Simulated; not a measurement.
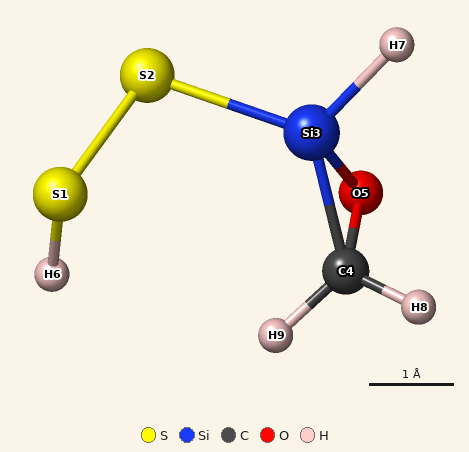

Fig. 1: The starting structure (ball-and-stick view, seen on its broad side; atoms are numbered from 1 in the order of the input).

## CH4OS2Si: geometry relaxation (part 1 of 2)

The run: geometry relaxation of CH4OS2Si. Method and program: UKS B3LYP-D4/STO-3G.

It belongs to a series of runs on one base structure; here: start relaxed. Figures and captions count atoms from 1; the log counts them from 0 in places.

## Output
```
The last accepted step is kept in [file] (removed where the run ends without a failure and the disk answers)
Engine: dft, aarch64-unknown-linux-gnu
Functional definition: B3LYP
  parameter a0 = 0.2
  parameter ax = 0.72
  parameter ac = 0.81
  exchange = (1 - a0 - ax)*slater_x + ax*b88_x + a0*exact_x
  correlation = (1 - ac)*vwn_rpa_c + ac*lyp_c
549 factors; integrals over basis functions are off by at most 9.5e-6 eV
mean field evaluation 1: about -32320.8340 eV, gradient 1.8e1 eV
mean field evaluation 2: about -32316.7694 eV, gradient 3.4e1 eV
mean field evaluation 4: about -32323.3024 eV, gradient 1.0e0 eV
mean field evaluation 8: about -32323.2876 eV, gradient 1.2e-2 eV
mean field -32323.28762408 eV, -1187.8589106738 hartree, gradient 1.3e-5 eV, S^2 0.000000; 0 other end points of the search recorded, 0 dependent functions left out
the calculation of the forces begins
reference -32323.28779986 eV, -1187.8589171335 hartree; 32, 32 occupied and 9, 9 virtual orbitals, 549 factors
relax step   1: F+E_penalty+E_count = -32323.73419882 eV  Δ(F+E_penalty+E_count) = +0.000e0 eV  max|allowed force component| = 6.031e0 eV/Å  Δτ_max = 0.0000 Å  (25 SCF iters, accepted)
these checks for a lower state are left out or cut short: starts, cluster_reference, orbital_swaps, neighbouring_geometries, increment
549 factors; integrals over basis functions are off by at most 8.8e-6 eV
mean field evaluation 16: about -32324.0755 eV, gradient 3.6e-1 eV
mean field -32324.05466448 eV, -1187.8870988884 hartree, gradient 1.6e-5 eV, S^2 0.000000; 0 other end points of the search recorded, 0 dependent functions left out
[... from here on the field's lines of each further geometry are left out, up to the last ...]
relax step   2: F+E_penalty+E_count = -32324.48169101 eV  Δ(F+E_penalty+E_count) = -7.475e-1 eV  max|allowed force component| = 2.275e0 eV/Å  Δτ_max = 0.1947 Å  (31 SCF iters, accepted)
relax step   3: F+E_penalty+E_count = -32324.59091194 eV  Δ(F+E_penalty+E_count) = -1.092e-1 eV  max|allowed force component| = 6.651e-1 eV/Å  Δτ_max = 0.1276 Å  (26 SCF iters, accepted)
relax step   4: F+E_penalty+E_count = -32324.56522784 eV  Δ(F+E_penalty+E_count) = +2.568e-2 eV  max|allowed force component| = 1.053e0 eV/Å  Δτ_max = 0.1716 Å  (26 SCF iters, rejected (line search))
relax step   5: F+E_penalty+E_count = -32324.62499539 eV  Δ(F+E_penalty+E_count) = -3.408e-2 eV  max|allowed force component| = 3.152e-1 eV/Å  Δτ_max = 0.0828 Å  (27 SCF iters, accepted)
relax step   6: F+E_penalty+E_count = -32324.63552165 eV  Δ(F+E_penalty+E_count) = -1.053e-2 eV  max|allowed force component| = 4.856e-2 eV/Å  Δτ_max = 0.0782 Å  (26 SCF iters, accepted)
relax step   7: F+E_penalty+E_count = -32324.63704707 eV  Δ(F+E_penalty+E_count) = -1.525e-3 eV  max|allowed force component| = 1.545e-1 eV/Å  Δτ_max = 0.1053 Å  (26 SCF iters, accepted)
relax step   8: F+E_penalty+E_count = -32324.65273056 eV  Δ(F+E_penalty+E_count) = -1.568e-2 eV  max|allowed force component| = 7.869e-2 eV/Å  Δτ_max = 0.1508 Å  (26 SCF iters, accepted)
relax step   9: F+E_penalty+E_count = -32324.63252842 eV  Δ(F+E_penalty+E_count) = +2.020e-2 eV  max|allowed force component| = 9.578e-1 eV/Å  Δτ_max = 0.1951 Å  (26 SCF iters, rejected (line search))
relax step  10: F+E_penalty+E_count = -32324.66407663 eV  Δ(F+E_penalty+E_count) = -1.135e-2 eV  max|allowed force component| = 9.994e-2 eV/Å  Δτ_max = 0.0974 Å  (26 SCF iters, accepted)
relax step  11: F+E_penalty+E_count = -32324.67176168 eV  Δ(F+E_penalty+E_count) = -7.685e-3 eV  max|allowed force component| = 2.759e-1 eV/Å  Δτ_max = 0.0967 Å  (26 SCF iters, accepted)
relax step  12: F+E_penalty+E_count = -32324.67088631 eV  Δ(F+E_penalty+E_count) = +8.754e-4 eV  max|allowed force component| = 4.249e-1 eV/Å  Δτ_max = 0.1441 Å  (26 SCF iters, rejected (line search))
relax step  13: F+E_penalty+E_count = -32324.67921835 eV  Δ(F+E_penalty+E_count) = -7.457e-3 eV  max|allowed force component| = 1.430e-1 eV/Å  Δτ_max = 0.0720 Å  (27 SCF iters, accepted)
relax step  14: F+E_penalty+E_count = -32324.68444669 eV  Δ(F+E_penalty+E_count) = -5.228e-3 eV  max|allowed force component| = 8.222e-2 eV/Å  Δτ_max = 0.0750 Å  (26 SCF iters, accepted)
relax step  15: F+E_penalty+E_count = -32324.68415855 eV  Δ(F+E_penalty+E_count) = +2.881e-4 eV  max|allowed force component| = 3.064e-1 eV/Å  Δτ_max = 0.1111 Å  (26 SCF iters, rejected (line search))
relax step  16: F+E_penalty+E_count = -32324.68851741 eV  Δ(F+E_penalty+E_count) = -4.071e-3 eV  max|allowed force component| = 7.228e-2 eV/Å  Δτ_max = 0.0544 Å  (27 SCF iters, accepted)
relax step  17: F+E_penalty+E_count = -32324.69107101 eV  Δ(F+E_penalty+E_count) = -2.554e-3 eV  max|allowed force component| = 1.094e-1 eV/Å  Δτ_max = 0.0550 Å  (27 SCF iters, accepted)
relax step  18: F+E_penalty+E_count = -32324.69281253 eV  Δ(F+E_penalty+E_count) = -1.742e-3 eV  max|allowed force component| = 1.523e-1 eV/Å  Δτ_max = 0.0810 Å  (26 SCF iters, accepted)
relax step  19: F+E_penalty+E_count = -32324.69340498 eV  Δ(F+E_penalty+E_count) = -5.924e-4 eV  max|allowed force component| = 1.937e-1 eV/Å  Δτ_max = 0.0370 Å  (27 SCF iters, accepted)
relax step  20: F+E_penalty+E_count = -32324.69478096 eV  Δ(F+E_penalty+E_count) = -1.376e-3 eV  max|allowed force component| = 6.497e-2 eV/Å  Δτ_max = 0.0259 Å  (27 SCF iters, accepted)
relax step  21: F+E_penalty+E_count = -32324.69506945 eV  Δ(F+E_penalty+E_count) = -2.885e-4 eV  max|allowed force component| = 2.189e-2 eV/Å  Δτ_max = 0.0127 Å  (23 SCF iters, accepted)
the calculation of the forces begins
reference -32324.25281469 eV, -1187.8943807745 hartree; 32, 32 occupied and 9, 9 virtual orbitals, 549 factors
relax step  22: F+E_penalty+E_count = -32324.69513689 eV  Δ(F+E_penalty+E_count) = -6.744e-5 eV  max|allowed force component| = 1.042e-2 eV/Å  Δτ_max = 0.0129 Å  (28 SCF iters, accepted)
```

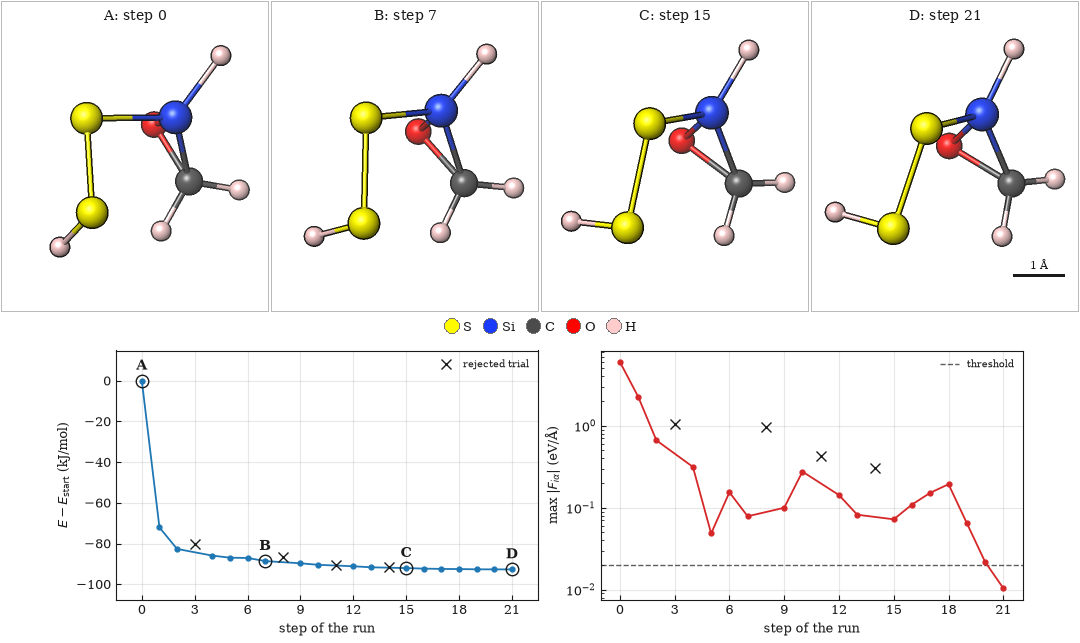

Fig. 2: Frames of the relaxation (ball-and-stick view, seen at a tilt) above the curves, on which the letters mark them (the first geometry is step 0 here and step 1 in the log).

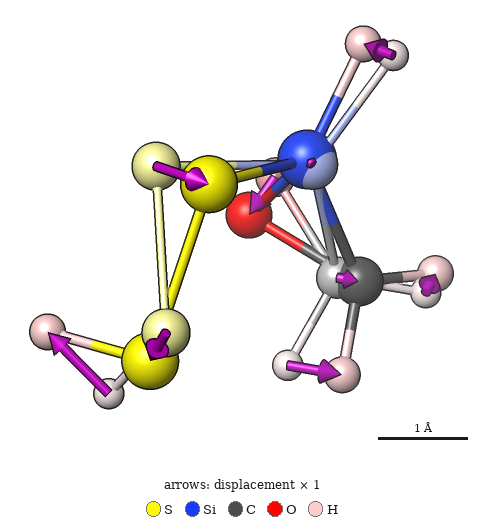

Fig. 3: Start (faint) and end (solid) with the displacements as pink arrows, at true length (ball-and-stick view, seen at a tilt). The two geometries are laid on each other by the best rigid fit. After 21 geometry steps the energy has fallen by 92.7 kJ/mol. Largest force component: 6 eV/Å at the start, 0.01 eV/Å at the end. The line search rejected the trial steps at points 3, 8, 11, 14 (counted from 0) and went back. The atom that moves furthest after the best rigid fit is H6 (0.98 Å). Largest moves by element: H 0.98 Å, S 0.86 Å, O 0.52 Å, C 0.26 Å, Si 0.10 Å. Distances before and after: C4–O5 1.398 → 1.515 Å, S1–S2 2.010 → 2.118 Å, Si3–O5 1.640 → 1.736 Å, Si3–H7 1.532 → 1.449 Å. Among the angles that change: S2–Si3–O5 108.4° → 118.6°, O5–Si3–H7 107.8° → 117.2°, O5–C4–H9 119.5° → 114.1°. (Atoms are counted from 1 in the order of the input.)

```
549 factors; integrals over basis functions are off by at most 1.2e-5 eV
mean field -32324.25263276 eV, -1187.8943740887 hartree, gradient 2.0e-5 eV, S^2 0.000000; 1 other end points of the search recorded, 0 dependent functions left out
the calculation of the forces begins
reference -32324.25281469 eV, -1187.8943807745 hartree; 32, 32 occupied and 9, 9 virtual orbitals, 549 factors
Total energy: -32324.69531882 eV, -1187.9106425010 hartree
Atom 0 at    -0.471960     2.370342     0.556257 Å, force     0.000008     0.002961    -0.010401 eV/Å
Atom 1 at     1.462133     1.563734     0.247299 Å, force    -0.005355     0.000807    -0.000436 eV/Å
Atom 2 at     0.954127    -0.471635    -0.149506 Å, force     0.006463    -0.005135    -0.003088 eV/Å
Atom 3 at    -0.645000    -1.200786     0.300482 Å, force    -0.006116     0.003977    -0.002193 eV/Å
Atom 4 at    -0.429321    -0.802759    -1.145356 Å, force     0.001240     0.001026     0.002359 eV/Å
Atom 5 at    -0.702453     2.687064    -0.754640 Å, force     0.002850    -0.002604     0.010419 eV/Å
Atom 6 at     2.127515    -1.296834    -0.350932 Å, force    -0.002047     0.001723     0.001495 eV/Å
Atom 7 at    -0.785182    -2.285197     0.459602 Å, force     0.000940     0.000903     0.000227 eV/Å
Atom 8 at    -1.421360    -0.610228     0.819695 Å, force     0.002017    -0.003659     0.001618 eV/Å
Dipole moment:     0.190415     0.016358     0.065626 e Å
```

## Trajectory as extended XYZ (Å, eV, eV/Å), 22 frames, from step=1 to step=22
```
9
Properties=species:S:1:pos:R:3:forces:R:3 step=1 energy=-32323.73420
S     0.0255    2.4177    0.7733   -2.1962   1.6030   1.8370
S     1.2596    1.5518   -0.5560    1.7979  -0.6515  -1.6304
Si    0.9360   -0.4789   -0.0419    6.0306   0.8026   1.4980
C    -0.6886   -1.0818    0.0528   -3.8283   1.1200   3.3535
O    -0.0333   -1.1529   -1.1803   -1.1556  -1.8914  -5.2932
H    -1.1608    2.4010    0.0506    0.5241  -0.0634   0.1058
H     2.1778   -1.3645    0.1012   -1.3008   1.0479   0.2070
H    -0.8819   -1.9970    0.5914   -0.5171  -1.1276   0.3213
H    -1.5458   -0.3417    0.1918    0.6454  -0.8396  -0.3990
9
Properties=species:S:1:pos:R:3:forces:R:3 step=2 energy=-32324.48169
S    -0.0207    2.5841    0.8632   -0.0001  -0.7473  -0.8915
S     1.3017    1.5917   -0.5209   -0.0986   0.1752   0.3948
Si    0.9962   -0.5158   -0.1813    1.3601   1.0513   0.8428
C    -0.6749   -1.1070    0.0891   -1.3358   0.1992   1.5217
O    -0.0971   -1.2764   -1.2341   -0.3912  -0.7691  -2.2747
H    -1.1302    2.4627    0.0422    0.3564   0.1426   0.3856
H     2.1557   -1.3487    0.1348   -0.1828   0.2855   0.0232
H    -0.9051   -2.0374    0.6356    0.0071  -0.1405   0.0385
H    -1.5372   -0.3995    0.1543    0.2849  -0.1970  -0.0404
9
Properties=species:S:1:pos:R:3:forces:R:3 step=3 energy=-32324.59091
S     0.0276    2.5005    0.8300    0.1322  -0.0805  -0.2618
S     1.3980    1.6123   -0.5640   -0.6651  -0.0513   0.4749
Si    0.9632   -0.4586   -0.1714    0.2662   0.2778  -0.0638
C    -0.7039   -1.1277    0.1081   -0.2463   0.0504   0.2381
O    -0.1271   -1.2430   -1.2688   -0.0803  -0.1965  -0.3155
H    -1.1071    2.4639    0.0506    0.3247  -0.0431  -0.0367
H     2.1253   -1.2385    0.1917    0.0485  -0.0947   0.0298
H    -0.9026   -2.0942    0.6173    0.1525   0.1348  -0.0405
H    -1.5850   -0.4608    0.1895    0.0675   0.0030  -0.0246
9
Properties=species:S:1:pos:R:3:forces:R:3 step=4 energy=-32324.56523 accepted=F
S    -0.0265    2.4601    0.8939   -0.0225  -0.0237   0.0685
S     1.3776    1.6094   -0.4450    0.1074   0.5888  -0.2413
Si    0.9501   -0.4415   -0.2443   -0.2932  -1.0529   0.2099
C    -0.7130   -1.1182    0.1124    0.5007   0.1105  -0.1536
O    -0.1471   -1.3393   -1.2677    0.0776   0.1729  -0.0615
H    -1.0417    2.5638   -0.0140   -0.0459   0.0401  -0.0490
H     2.0977   -1.2615    0.1195   -0.0900   0.1902   0.0413
H    -0.7857   -2.0392    0.7303   -0.3932   0.2367  -0.1678
H    -1.6230   -0.4799    0.0977    0.1590  -0.2627   0.3534
9
Properties=species:S:1:pos:R:3:forces:R:3 step=5 energy=-32324.62499
S    -0.0024    2.4836    0.8656   -0.1253  -0.0789  -0.3152
S     1.3634    1.6158   -0.5142   -0.0658   0.0325   0.1461
Si    0.9629   -0.4598   -0.1962    0.0234  -0.0945   0.0045
C    -0.7023   -1.1248    0.1122    0.0645   0.0493   0.0136
O    -0.1422   -1.2611   -1.2789   -0.0509  -0.0219  -0.0163
H    -1.0615    2.4946   -0.0113    0.1206   0.0711   0.1967
H     2.1196   -1.2524    0.1699    0.0114  -0.0001  -0.0042
H    -0.8672   -2.0834    0.6414    0.0047   0.0740  -0.0268
H    -1.5819   -0.4587    0.1945    0.0174  -0.0316   0.0016
9
Properties=species:S:1:pos:R:3:forces:R:3 step=6 energy=-32324.63552
S    -0.0669    2.4438    0.8664    0.0202  -0.0390  -0.0214
S     1.3684    1.6095   -0.4526   -0.0014  -0.0292   0.0205
Si    0.9782   -0.4813   -0.2095    0.0079   0.0076  -0.0191
C    -0.6892   -1.1161    0.1236   -0.0323  -0.0201   0.0258
O    -0.1573   -1.2634   -1.2780    0.0142   0.0486   0.0014
H    -1.0632    2.5534   -0.0629   -0.0281   0.0251  -0.0223
H     2.1391   -1.2840    0.1230   -0.0068   0.0206   0.0020
H    -0.8610   -2.0691    0.6563   -0.0154  -0.0046  -0.0092
H    -1.5596   -0.4392    0.2165    0.0417  -0.0090   0.0222
```

Timing: the B3LYP-D4/STO-3G relaxation behind this (9 atoms in its input) took 81 s of wall time on one thread (processor not recorded). Launch command: `dft run input.yaml --threads 1 --pin off --max-ram 2048MiB --backend cpu --events-out ev --progress --plain --runs-dir out`. The program was a development build.
